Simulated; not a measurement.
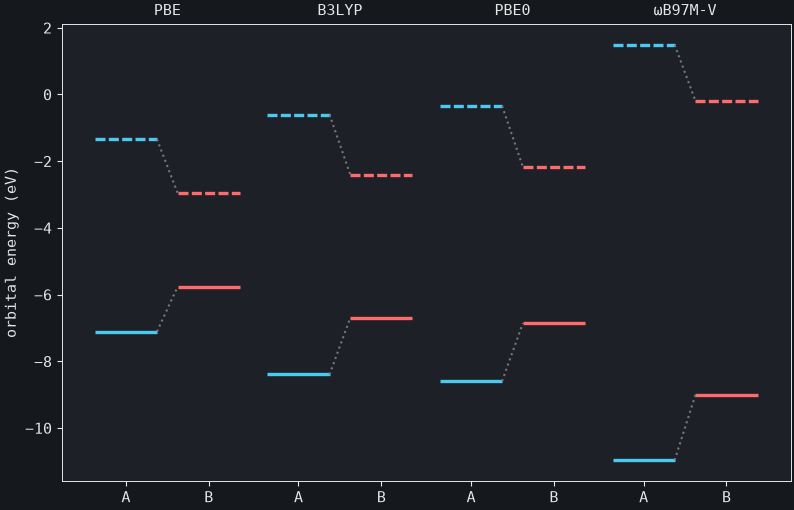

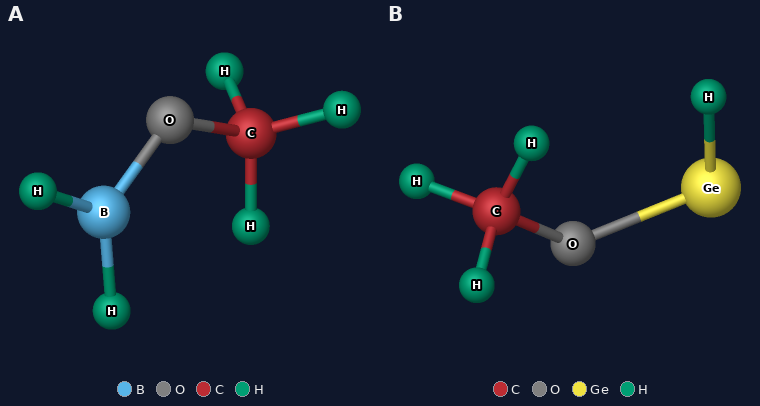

One change: A, CH₅BO (SMILES BOC), becomes B, CH₄GeO (SMILES C[O][GeH]). BH₂ on O is replaced by GeH. HOMO (solid) and LUMO (dashed) computed in def2-TZVPP at PBE0-D4/def2-TZVP geometries, both minima by their frequencies, gas phase. Empty levels above zero depend strongly on the basis.

What does the change do to HOMO and LUMO?

PBE: the HOMO rises by 1.35 eV, the LUMO falls by 1.62 eV, and the separation goes from 5.76 to 2.80 eV. B3LYP: the HOMO rises by 1.70 eV, the LUMO falls by 1.80 eV, and the separation goes from 7.79 to 4.29 eV. PBE0: the HOMO rises by 1.74 eV, the LUMO falls by 1.82 eV, and the separation goes from 8.25 to 4.69 eV. ωB97M-V: the HOMO rises by 1.95 eV, the LUMO falls by 1.67 eV, and the separation goes from 12.45 to 8.82 eV.

Do the functionals agree on the effect?

They agree on the direction for both levels; the HOMO shift lies between 1.35 and 1.95 eV and the LUMO shift between −1.82 and −1.62 eV, while the separations themselves differ by up to 6.7 eV between functionals.
